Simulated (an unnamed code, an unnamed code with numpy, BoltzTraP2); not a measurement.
# LuGaN2 (invented, alpha-NaFeO2 type): Seebeck coefficient, 600 K against p-type doping, fitted and tested on a withheld row

System: LuGaN2 (invented, alpha-NaFeO2 type), 1 Ga, 1 Lu and 2 N in the cell, space group R-3m. Cell as run: a = 5.436, b = 5.436, c = 5.436 Å, angles 34.8, 34.8, 34.8°, 4 atoms. From the study “Band extrema and thermoelectric coefficients of LuGaN2 (invented, alpha-NaFeO2 type)”.

Method: DFT PBE, scalar-relativistic, plane waves, PAW (unnamed code). Settings shared by all rows: cutoff 420 eV. At 300 K and 1e18 cm⁻³ the electrons give a Lorenz number of 2.18e-8 V²/K², against 1.86e-8 for one parabolic band: non-parabolic or further bands raise it, and so does an edge that the interpolation resolves poorly, so the value is rough. Semilocal functionals usually give gaps that are too small, and light masses that are too light along with them. Spin–orbit coupling is left out, which can shift and split bands of the heavier elements. The structure was built on a prototype and is not known to exist; its stability against other structures was not tested.

Boltzmann transport in rigid bands with a constant relaxation time, without phonon drag. Mean of the diagonal.

Computed values, one withheld:

| p-type doping (cm⁻³) | Seebeck coefficient, 600 K (μV/K) |
| --- | --- |
| 1.000e17 | 827.8 |
| 1.000e18 | 629.4 |
| 3.000e18 | 534.8 |
| 1.000e19 | 431.1 |
| 3.000e19 | 336.8 |
| 1.000e20 | ? |
| 3.000e20 | 148.7 |
| 1.000e21 | 89.5 |

**Question.** What Seebeck coefficient, 600 K should the row at p-type doping = 1.000e20 cm⁻³ hold? Fit a suitable law to the other rows.

**Law.** For a non-degenerate semiconductor the Seebeck coefficient moves by (k/e) ln 10 = 198 μV/K for each decade of carriers, a straight line in log10 n. Only rows with |S| over 200 μV/K (a picked bound, near the onset of degeneracy) and past any maximum of |S| are used. In symbols, S = c0 + c1 log10 n, with Seebeck coefficient, 600 K in μV/K.

**Fit.** Least squares on 5 rows: the means are 18.3908 for log10 n and 551.98 for the value; the sums about the means are Sxx = 3.64543 and Sxy = -722.716. So c1 = Sxy/Sxx = -198.252 and c0 = 551.98 − c1 × 18.3908 = 4198.

| p-type doping (cm⁻³) | log10 n | computed | fit | computed − fit |
| --- | --- | --- | --- | --- |
| 1.000e17 | 17 | 827.8 | 827.72 | 0.08 |
| 1.000e18 | 18 | 629.4 | 629.46 | -0.06 |
| 3.000e18 | 18.477 | 534.8 | 534.90 | -0.10 |
| 1.000e19 | 19 | 431.1 | 431.21 | -0.11 |
| 3.000e19 | 19.477 | 336.8 | 336.65 | 0.15 |

The slope is -198 μV/K a decade, 100 % of the non-degenerate 198.

**Prediction.** At p-type doping = 1.000e20 cm⁻³, log10 n = 20, so the law predicts 232.96 μV/K. The computed value is 234.8 μV/K, 1.84 above the prediction (0.8 % of it). The row lies beyond the fitted rows, so this is an extrapolation. The miss is 17 times the rms residual of the fit, 0.11.

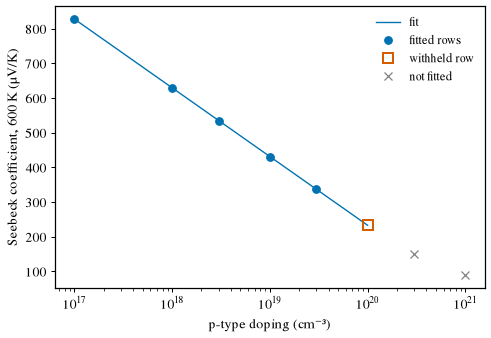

The rows, the fitted law and the withheld row.

Measured cost of this study's runs, whether or not they are used above (unnamed code, PBE, LuGaN2, 4 atoms, cutoff 420 eV), all on 2 threads of Arm Neoverse V2, shared host:

| run | k-mesh | dense mesh | runs | wall time |
| --- | --- | --- | --- | --- |
| SCF | 6×6×6 | – | 1 | 1.4 s |
| cell relaxation | 9×9×9 | – | 1 | 27 s |
| cell relaxation | 12×12×12 | – | 2 | 23 to 31 s each |
| SCF, dense-mesh levels and bands, from a saved state | 12×12×12 | 18×18×18 | 1 | 22 s |
| SCF and states at listed k-points, from a saved state | 12×12×12 | – | 3 | 8.1 to 13 s each |

[Hosts, paths, dates, database ids (printed as entryN), source tags and the programs' standing remarks are cut or masked in the printed files.]
